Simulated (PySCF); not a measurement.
# Run report: CoCl₃, frequency calculation

CoCl₃, computed with UKS-based PBE0, Co def2-TZVP, Cl def2-TZVP; non-relativistic Hamiltonian; density fitting (PySCF 2.14.0).

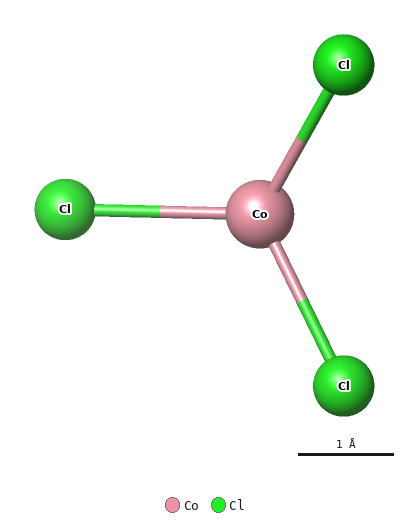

**Figure 1.** The structure (ball-and-stick view, seen at an oblique angle). Sticks mark near contacts. Bond lengths as drawn: Cl–Co 2.06 to 2.07 Å.

The input:
```python
from pyscf import gto, scf, dft
mol = gto.M(atom='''
Co    -0.022948     0.253102    -0.043013
Cl     0.056124     0.089023     2.012039
Cl     1.767654    -0.256168    -0.932283
Cl    -1.784620    -0.257640    -1.007191''',
    basis={'Co': 'def2-TZVP', 'Cl': 'def2-TZVP'},
    charge=0, spin=0)
mf = dft.UKS(mol, xc='PBE0')
mf.grids.atom_grid = (75, 302)
aux = {'Co': 'def2-universal-JKFIT', 'Cl': 'def2-universal-JKFIT'}
mf = mf.density_fit(auxbasis=aux)
mf.conv_tol = 1e-09
mf.diis_space = 10
mf.max_cycle = 60
mf.verbose = 4
mf.kernel()
```

The script is an equivalent of the set-up of the self-consistent field. The run itself was carried out by a driver, which started from the orbitals of the step before it where there was one and computed the further properties.

Run on 4 threads of Intel Xeon @ 2.50GHz (Skylake/Cascade Lake), 16 GiB of memory available, shared host.

Launch command:
```bash
OMP_NUM_THREADS=4 python axn.py task.json out
```

The program's output:
```
init E= -2762.78986440909
  alpha nocc = 39  HOMO = -0.332458066014219  LUMO = -0.197229903831439
  beta  nocc = 39  HOMO = -0.332386946323043  LUMO = -0.197229903831439
  HOMO = -0.332386946323  LUMO = -0.197229903831  gap/eV = 3.67781
cycle= 1 E= -2762.78986440964  delta_E= -5.47e-10  |g|= 1.26e-05  |ddm|= 3.6e-05
  alpha nocc = 39  HOMO = -0.332456907771854  LUMO = -0.197226574244023
  beta  nocc = 39  HOMO = -0.332385567388523  LUMO = -0.197226574244023
  HOMO = -0.332385567389  LUMO = -0.197226574244  gap/eV = 3.67786
cycle= 2 E= -2762.78986440971  delta_E= -7.05e-11  |g|= 4.63e-05  |ddm|= 4.03e-05
  alpha nocc = 39  HOMO = -0.332457988886989  LUMO = -0.197229025206272
  beta  nocc = 39  HOMO = -0.332386638475991  LUMO = -0.197229025206272
  HOMO = -0.332386638476  LUMO = -0.197229025206  gap/eV = 3.67783
cycle= 3 E= -2762.78986441033  delta_E= -6.23e-10  |g|= 9.38e-06  |ddm|= 1.65e-05
  alpha nocc = 39  HOMO = -0.332458005672489  LUMO = -0.197228873312161
  beta  nocc = 39  HOMO = -0.332386609909369  LUMO = -0.197228873312161
  HOMO = -0.332386609909  LUMO = -0.197228873312  gap/eV = 3.67783
cycle= 4 E= -2762.78986441055  delta_E= -2.18e-10  |g|= 9.37e-06  |ddm|= 1.45e-05
  alpha nocc = 39  HOMO = -0.332458031543708  LUMO = -0.197228750890692
  beta  nocc = 39  HOMO = -0.332386582131661  LUMO = -0.197228750890692
  HOMO = -0.332386582132  LUMO = -0.197228750891  gap/eV = 3.67783
cycle= 5 E= -2762.78986441073  delta_E= -1.8e-10  |g|= 9.38e-06  |ddm|= 1.18e-05
  alpha nocc = 39  HOMO = -0.332456183858045  LUMO = -0.197237524775222
  beta  nocc = 39  HOMO = -0.332388624481849  LUMO = -0.197237524775222
  HOMO = -0.332388624482  LUMO = -0.197237524775  gap/eV = 3.67765
cycle= 6 E= -2762.78986439753  delta_E= 1.32e-08  |g|= 9.22e-06  |ddm|= 0.000846
  alpha nocc = 39  HOMO = -0.332455841813726  LUMO = -0.197239684365116
  beta  nocc = 39  HOMO = -0.332389165162394  LUMO = -0.197239684365116
  HOMO = -0.332389165162  LUMO = -0.197239684365  gap/eV = 3.67760
cycle= 7 E= -2762.78986439462  delta_E= 2.91e-09  |g|= 9.2e-06  |ddm|= 0.000191
  alpha nocc = 39  HOMO = -0.33245500522409  LUMO = -0.197243703928562
  beta  nocc = 39  HOMO = -0.332390080999553  LUMO = -0.197243703928562
  HOMO = -0.332390081  LUMO = -0.197243703929  gap/eV = 3.67752
cycle= 8 E= -2762.78986438887  delta_E= 5.75e-09  |g|= 9.11e-06  |ddm|= 0.00038
  alpha nocc = 39  HOMO = -0.332454029620637  LUMO = -0.197249363025131
  beta  nocc = 39  HOMO = -0.332391445469854  LUMO = -0.197249363025131
  HOMO = -0.33239144547  LUMO = -0.197249363025  gap/eV = 3.67740
cycle= 9 E= -2762.78986438161  delta_E= 7.26e-09  |g|= 9.13e-06  |ddm|= 0.000498
  alpha nocc = 39  HOMO = -0.33245224127356  LUMO = -0.197259665501822
  beta  nocc = 39  HOMO = -0.33239386257579  LUMO = -0.197259665501822
  HOMO = -0.332393862576  LUMO = -0.197259665502  gap/eV = 3.67719
cycle= 10 E= -2762.78986436895  delta_E= 1.27e-08  |g|= 8.74e-06  |ddm|= 0.000905
  alpha nocc = 39  HOMO = -0.332451523882994  LUMO = -0.197263602670915
  beta  nocc = 39  HOMO = -0.332394808918488  LUMO = -0.197263602670915
  HOMO = -0.332394808918  LUMO = -0.197263602671  gap/eV = 3.67711
cycle= 11 E= -2762.78986436419  delta_E= 4.77e-09  |g|= 8.65e-06  |ddm|= 0.00036
  alpha nocc = 39  HOMO = -0.332449314926558  LUMO = -0.197274781019914
  beta  nocc = 39  HOMO = -0.332397323564333  LUMO = -0.197274781019914
  HOMO = -0.332397323564  LUMO = -0.19727478102  gap/eV = 3.67687
cycle= 12 E= -2762.78986435167  delta_E= 1.25e-08  |g|= 8.57e-06  |ddm|= 0.00102
  alpha nocc = 39  HOMO = -0.332446832712833  LUMO = -0.19728545860813
  beta  nocc = 39  HOMO = -0.332399598829891  LUMO = -0.19728545860813
  HOMO = -0.33239959883  LUMO = -0.197285458608  gap/eV = 3.67664
cycle= 13 E= -2762.78986434015  delta_E= 1.15e-08  |g|= 8.02e-06  |ddm|= 0.00103
  alpha nocc = 39  HOMO = -0.33244063406505  LUMO = -0.197310755474484
  beta  nocc = 39  HOMO = -0.332404567099313  LUMO = -0.197310755474484
  HOMO = -0.332404567099  LUMO = -0.197310755474  gap/eV = 3.67609
cycle= 14 E= -2762.78986431714  delta_E= 2.3e-08  |g|= 7.16e-06  |ddm|= 0.00243
  alpha nocc = 39  HOMO = -0.332432718212576  LUMO = -0.197343157591301
  beta  nocc = 39  HOMO = -0.332411187991116  LUMO = -0.197343157591301
  HOMO = -0.332411187991  LUMO = -0.197343157591  gap/eV = 3.67539
cycle= 15 E= -2762.78986429571  delta_E= 2.14e-08  |g|= 8.58e-06  |ddm|= 0.00311
  alpha nocc = 39  HOMO = -0.332428882580087  LUMO = -0.197357735281945
  beta  nocc = 39  HOMO = -0.332413238646648  LUMO = -0.197357735281945
  HOMO = -0.332413238647  LUMO = -0.197357735282  gap/eV = 3.67505
cycle= 16 E= -2762.78986428975  delta_E= 5.97e-09  |g|= 5.61e-06  |ddm|= 0.00128
  alpha nocc = 39  HOMO = -0.332424382123179  LUMO = -0.197376026133167
  beta  nocc = 39  HOMO = -0.332417120434051  LUMO = -0.197376026133167
  HOMO = -0.332417120434  LUMO = -0.197376026133  gap/eV = 3.67466
cycle= 17 E= -2762.78986428339  delta_E= 6.36e-09  |g|= 4.22e-06  |ddm|= 0.00181
  alpha nocc = 39  HOMO = -0.332421086038427  LUMO = -0.197384609801089
  beta  nocc = 39  HOMO = -0.332417554565725  LUMO = -0.197384609801089
  HOMO = -0.332417554566  LUMO = -0.197384609801  gap/eV = 3.67443
cycle= 18 E= -2762.78986428174  delta_E= 1.65e-09  |g|= 4.66e-06  |ddm|= 0.000795
  alpha nocc = 39  HOMO = -0.332419062093223  LUMO = -0.197392212136681
  beta  nocc = 39  HOMO = -0.332419072322445  LUMO = -0.197392212136681
  HOMO = -0.332419062093  LUMO = -0.197392212137  gap/eV = 3.67427
cycle= 19 E= -2762.78986428043  delta_E= 1.3e-09  |g|= 2.06e-06  |ddm|= 0.000765
  alpha nocc = 39  HOMO = -0.332418084282425  LUMO = -0.197396184346957
  beta  nocc = 39  HOMO = -0.332420055155278  LUMO = -0.197396184346957
  HOMO = -0.332418084282  LUMO = -0.197396184347  gap/eV = 3.67413
cycle= 20 E= -2762.78986427994  delta_E= 4.91e-10  |g|= 1.6e-06  |ddm|= 0.000409
  alpha nocc = 39  HOMO = -0.332417438017867  LUMO = -0.197397681459337
  beta  nocc = 39  HOMO = -0.332420178360856  LUMO = -0.197397681459337
  HOMO = -0.332417438018  LUMO = -0.197397681459  gap/eV = 3.67407
cycle= 21 E= -2762.78986427981  delta_E= 1.34e-10  |g|= 1.64e-06  |ddm|= 0.00015
  alpha nocc = 39  HOMO = -0.332417040994381  LUMO = -0.197399310259975
  beta  nocc = 39  HOMO = -0.332420631249248  LUMO = -0.197399310259975
  HOMO = -0.332417040994  LUMO = -0.19739931026  gap/eV = 3.67402
cycle= 22 E= -2762.78986427968  delta_E= 1.25e-10  |g|= 1.07e-06  |ddm|= 0.000171
  alpha nocc = 39  HOMO = -0.332416865677705  LUMO = -0.19740031425487
  beta  nocc = 39  HOMO = -0.3324210203886  LUMO = -0.19740031425487
  HOMO = -0.332416865678  LUMO = -0.197400314255  gap/eV = 3.67399
cycle= 23 E= -2762.78986427963  delta_E= 5.55e-11  |g|= 9.74e-07  |ddm|= 0.000105
  alpha nocc = 39  HOMO = -0.332416804618372  LUMO = -0.197400530094022
  beta  nocc = 39  HOMO = -0.332420978015837  LUMO = -0.197400530094022
  HOMO = -0.332416804618  LUMO = -0.197400530094  gap/eV = 3.67398
Extra cycle  E= -2762.78986427964  delta_E= -1.46e-11  |g|= 2.72e-06  |ddm|= 3.46e-06
converged SCF energy = -2762.78986427964  <S^2> = 1.5416567  2S+1 = 2.6770556
```

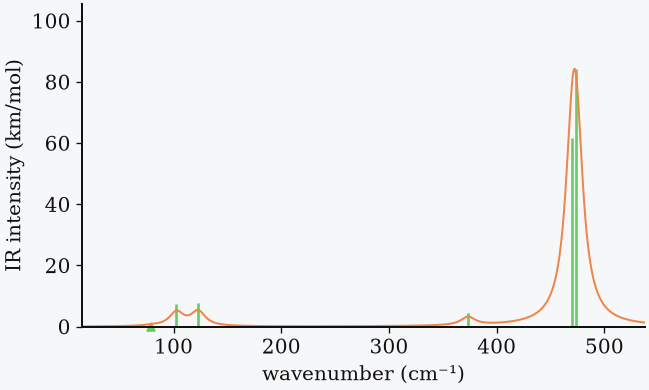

**Figure 2.** Harmonic infrared spectrum, unscaled: sticks (degenerate modes added up, dark ones marked on the axis) with a Lorentzian envelope of 16 cm⁻¹ full width, scaled to the tallest stick. 6 modes from 79 to 474 cm⁻¹, none imaginary. The strongest line is at 474 cm⁻¹ (84 km/mol). All modes, in cm⁻¹ (km/mol): 79 (0.3), 103 (7.5), 123 (7.9), 373 (4.5), 470 (62), 474 (84).

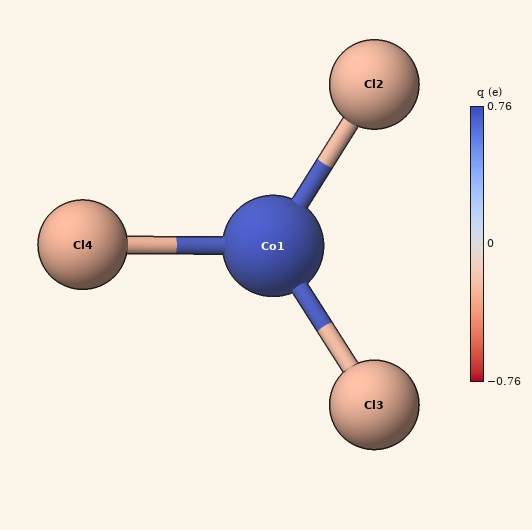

**Figure 3.** Mulliken charges, as the colour of each atom (ball-and-stick view, seen on its broad side; atoms are numbered from 1 in the order of the input; Mulliken charges depend strongly on the basis). By element: Co +0.73 and Cl −0.26 to −0.23 e.

Results in brief:

```json
{"quantity": "outcome", "value": "converged"}
{"quantity": "total energy", "value": "−2762.789864 hartree"}
{"quantity": "⟨S²⟩", "value": "1.542"}
{"quantity": "HOMO", "value": "−9.05 eV"}
{"quantity": "LUMO", "value": "−5.38 eV"}
{"quantity": "zero-point energy", "value": "0.003694 hartree"}
{"quantity": "dipole moment", "value": "1.15 D"}
{"quantity": "wavenumbers, lowest and highest", "value": "79 and 474 cm⁻¹"}
{"quantity": "wall time", "value": "15 min (CPU time 50 min)"}
{"quantity": "peak memory", "value": "2 GiB"}
```

Checks after the run noted: the SCF density has lower symmetry than the nuclear frame; spin contamination. ⟨S²⟩ is 1.54 against 0.00 for a pure state: the solution is spin-contaminated.
